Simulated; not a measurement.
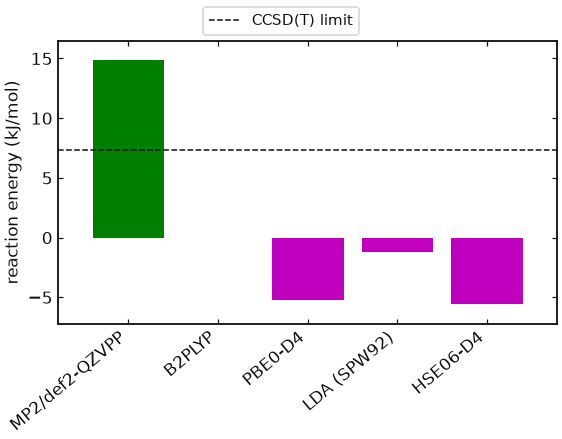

Electronic reaction energy of C₂H₈ClOSbSi (CC[O][Sb]([SiH3])[Cl]) + H₂ ([H][H]) → SiSbH₄Cl ([SiH3][SbH][Cl]) + C₂H₆O (CCO) (SMILES in brackets) at several levels (functionals in def2-TZVPP unless a basis is named), isolated molecules at PBE0-D4 triple-zeta geometries, minima by their frequencies, no zero-point or thermal terms. The line is frozen-core CCSD(T) at the basis limit (MP2 extrapolated from triple and quadruple zeta, plus CCSD(T) less MP2 in a smaller set). B2PLYP holds a correlation term that converges slowly with the basis, so part of the distance to the limit is basis error. No dispersion term is added to B2PLYP. The distance of MP2/def2-QZVPP to the limit includes basis error. Core potentials past Kr. The limit lies 8.5 kJ/mol from CCSD(T)/def2-TZVPP, so the line itself is uncertain by a part of that.

> What do zero-point energy and temperature add?

Zero-point change 18.1 kJ/mol; at 298.15 K and 1 bar the CCSD(T) limit plus thermal terms gives an enthalpy of reaction of 18.8 and a free energy of 7.9 kJ/mol (harmonic PBE0-D4 modes, ideal gas).

> Give the values.

```
         level  kJ/mol  less CCSD(T) limit
MP2/def2-QZVPP    14.8                 7.5
        B2PLYP    −0.1                −7.4
       PBE0-D4    −5.2               −12.6
   LDA (SPW92)    −1.2                −8.6
      HSE06-D4    −5.6               −12.9
 CCSD(T) limit     7.4                 0.0
```

Note: outer-core shells are correlated without core-valence functions, which makes the correlated values less sure; spin-orbit coupling is left out, and with Sb it can shift these values; one conformer of each flexible molecule.
